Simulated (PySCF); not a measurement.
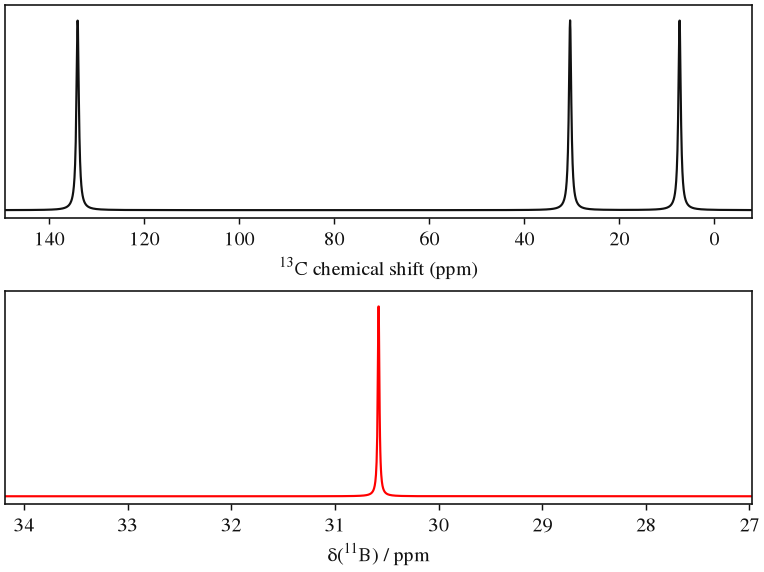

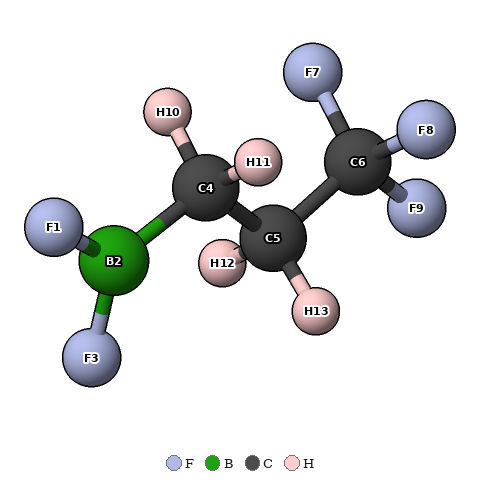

Spectrum and numbered structure of C₃H₄BF₅, SMILES FB(F)CCC(F)(F)F. GIAO shifts, PBE0/pcSseg-1 (IEF-PCM methanol) in PySCF, at a PBE0-D3(BJ)/def2-SVP geometry (no frequency check), against TMS for ¹³C and BF₃.OEt₂ for ¹¹B computed at the same level. fully decoupled, line heights follow the number of nuclei, widths are arbitrary (no quadrupolar broadening); values of one conformer, averaged over methyl-type rotors and exact or near symmetry; other conformers aren't averaged in.

Question: Which atoms give which ¹³C line?

Answer:
| δ (ppm) | nuclei | atoms |
| --- | --- | --- |
| 134.0 | 1 | C6 |
| 30.3 | 1 | C5 |
| 7.2 | 1 | C4 |

Question: Where does the ¹¹B line lie?

Answer: At 30.6 ppm (B2).

Run time: the PBE0/pcSseg-1 NMR shielding run behind this (13 atoms in its input) took 22 s of wall time on one thread of Arm Neoverse V1, with a peak memory of 0.89 GiB. The host was shared with other jobs, which can slow a run.
